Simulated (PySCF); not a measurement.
**C3H12NSi2 (SMILES [CH2]N(CC)[SiH2][SiH3]) (doublet): density, localisation and related maps**

The calculation's input:

```
{"job": {"kind": "epr", "basis": "pcH-1"}, "charge": 0, "multiplicity": 2}
C      0.073708    -0.656873    -1.435091
N     -0.176039    -0.364119    -0.121241
C     -1.464801    -0.785096     0.373166
C     -2.575242     0.179927    -0.033758
Si     0.801984     0.764970     0.776083
Si     3.003399     0.395822     0.203980
H     -0.476988    -1.452191    -1.900254
H      1.000842    -0.329134    -1.860703
H     -1.686328    -1.782708    -0.021848
H     -1.414584    -0.848249     1.462170
H     -3.539460    -0.185458     0.310360
H     -2.598052     0.275802    -1.116844
H     -2.393599     1.161099     0.397777
H      0.387927     2.167550     0.531262
H      0.398611     0.499961     2.165735
H      3.880350     0.927846     1.251749
H      3.419034     1.056806    -1.038814
H      3.350479    -1.019639     0.044615
```

Run with:

```sh
OMP_NUM_THREADS=1 python probes_run.py task.json out
```

Geometry: GFN2-xTB.

Computed with PySCF, UKS B3LYP, pcH-1 on C H N Si, non-relativistic, mean-field spin-orbit, GIAO.

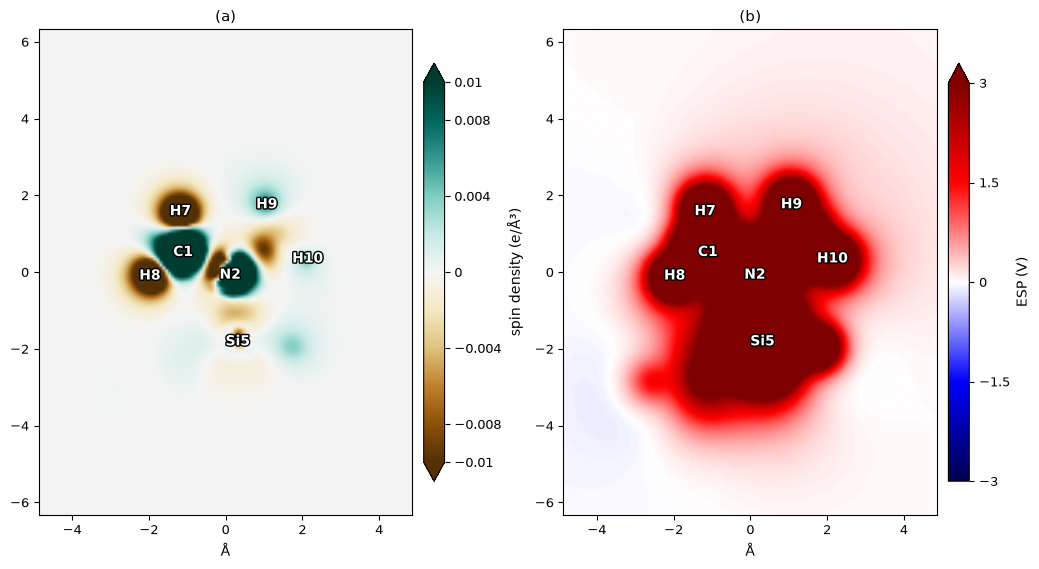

Figure 1. (a) spin density; (b) molecular electrostatic potential on the plane of atoms C1, N2 and Si5.

Question: Interpret the plot.

Answer:
- The section cuts through C, N, Si and H sites.
- The unpaired spin (1 electron) lies mostly on C1 (about 0.6) and N2 (about 0.2), in electrons by Hirshfeld's partition.
- The potential has no marked negative region in this plane.

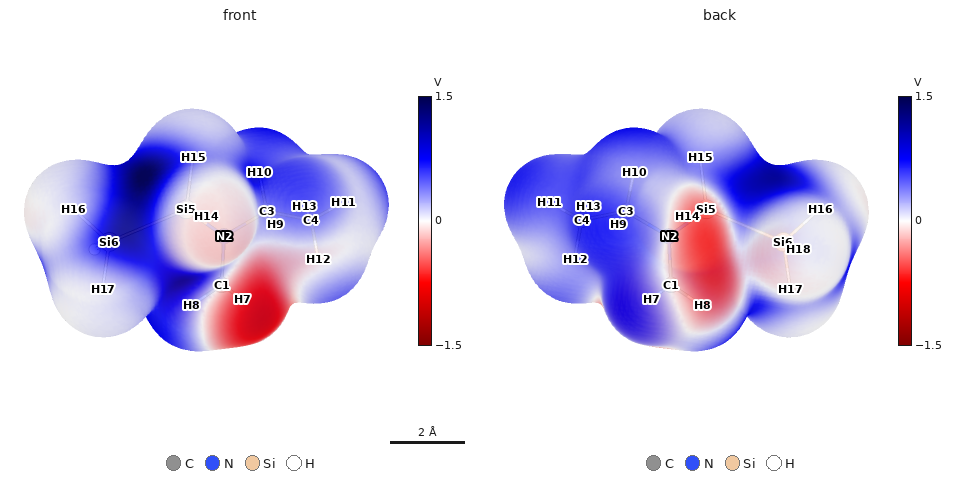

Figure 2. The molecular electrostatic potential painted on the density surface at 0.002 e/bohr³, seen from the front and from behind; the colour scale runs from red (negative) to blue (positive).

Question: Which sites attract a positive test charge, and which a negative one?

Answer: A positive charge is drawn to the negative regions and a negative charge to the positive ones. The most negative region (about −0.8 V, or −18 kcal/mol for a unit charge) lies over the π face of C1, the most positive (about +1.4 V, or +32 kcal/mol for a unit charge) over Si5.

The PySCF run behind this (18 atoms in its input) took 90 s on one thread of Arm Neoverse V1, with a peak memory of 0.97 GiB. The host was shared with other jobs, which can slow a run.
